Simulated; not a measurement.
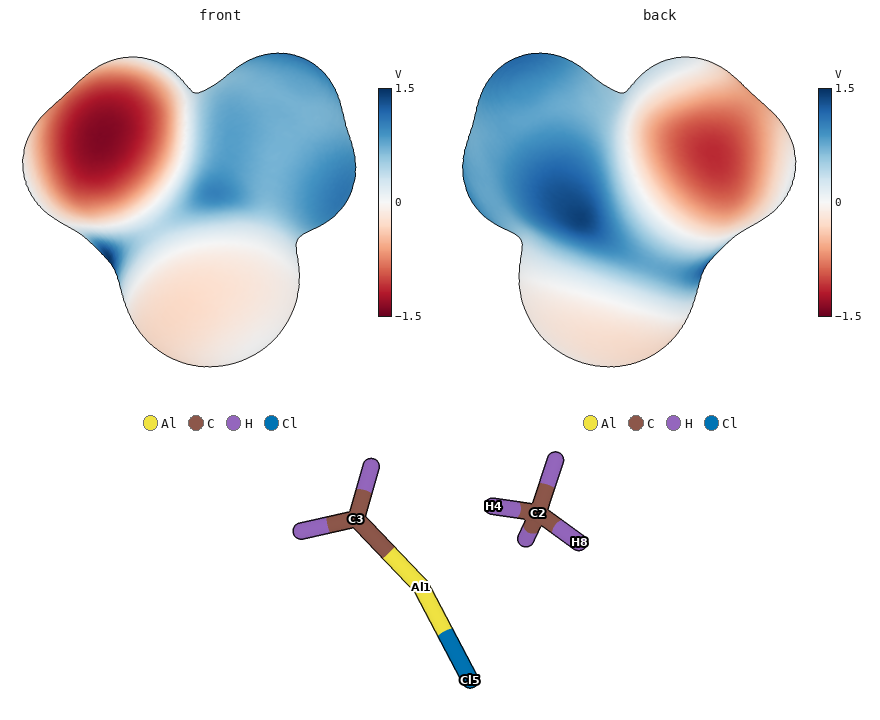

The picture shows: CH2AlCl···CH4. The molecular electrostatic potential painted on the density surface at 0.001 e/bohr³, seen from the front and from behind; the colour scale runs from red (negative) to blue (positive). The bare structure is drawn below in the same view.

The product side of a reaction path; geometry: PBE0-D4/def2-TZVP; a saddle point, not a minimum.

The calculation used RKS PBE0-D4/def2-TZVPP.

```csv
atom,x (Å),y (Å),z (Å)
Al,-1.0758,-0.1653,-0.6426
C,0.9380,1.0717,0.5528
C,-0.6642,-1.8837,-0.3276
H,1.0713,0.2349,-0.1510
Cl,-1.5669,1.5057,-1.7948
H,-0.0692,1.1462,0.9862
H,1.6134,0.8726,1.3839
H,1.1778,2.0074,0.0546
H,-0.0715,-2.1160,0.5547
H,-1.3530,-2.6736,-0.6160
```

**Which sites attract a positive test charge, and which a negative one?**

A positive charge is drawn to the negative regions and a negative charge to the positive ones. The most negative region (about −1.4 V, or −32 kcal/mol for a unit charge) lies over C3, the most positive (about +1.4 V, or +32 kcal/mol for a unit charge) over the gap between the two molecules, near Al1 and H6.

A run of the PBE0-D4/def2-TZVPP calculation behind this (10 atoms in its input) took 3.9 s of wall time on 4 threads of Arm Neoverse N1. Launch command: `dft run in.yaml --threads 4 --pin off --events-out ev --progress --plain --max-ram 9574MiB`. The host was shared with other jobs. The program was a development build.
